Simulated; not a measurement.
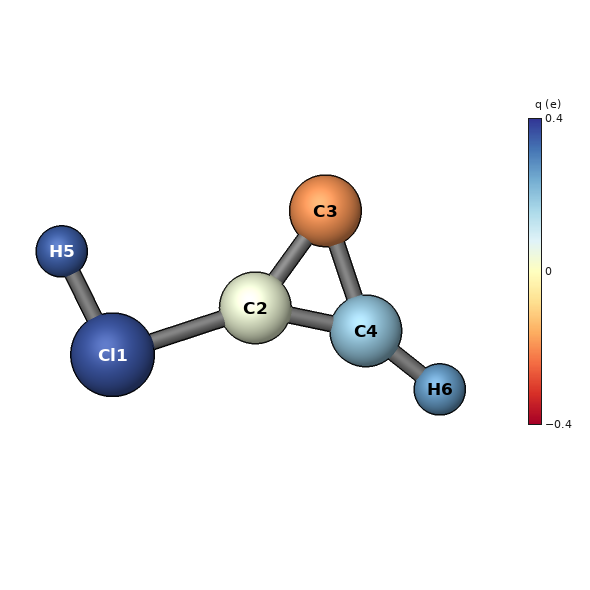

Atoms are coloured by their Mulliken charges. The species has charge +1 and is a spin singlet. The geometry was computed by an optimisation with PBE0-D4/def2-TZVP. No frequency run is at hand to confirm it as a minimum. Method: RKS PBE0-D4/def2-TZVP.

Question: Which atom carries the highest charge (most positive or least negative)?

Answer: Cl1 (0.36 e).

Question: And the lowest?

Answer: C3 (−0.19 e).

List the Mulliken charges.

```json
{"atom": "Cl1", "value (e)": "0.36"}
{"atom": "C2", "value (e)": "0.04"}
{"atom": "C3", "value (e)": "−0.19"}
{"atom": "C4", "value (e)": "0.19"}
{"atom": "H5", "value (e)": "0.34"}
{"atom": "H6", "value (e)": "0.26"}
```

Mulliken values depend strongly on the basis set and can even reverse the polarity of a bond.

Time and hardware: a run of the PBE0-D4/def2-TZVP calculation behind this (6 atoms in its input) took 20 s of wall time on 2 threads of Arm Neoverse V2. The host was shared, and the program was a development build.
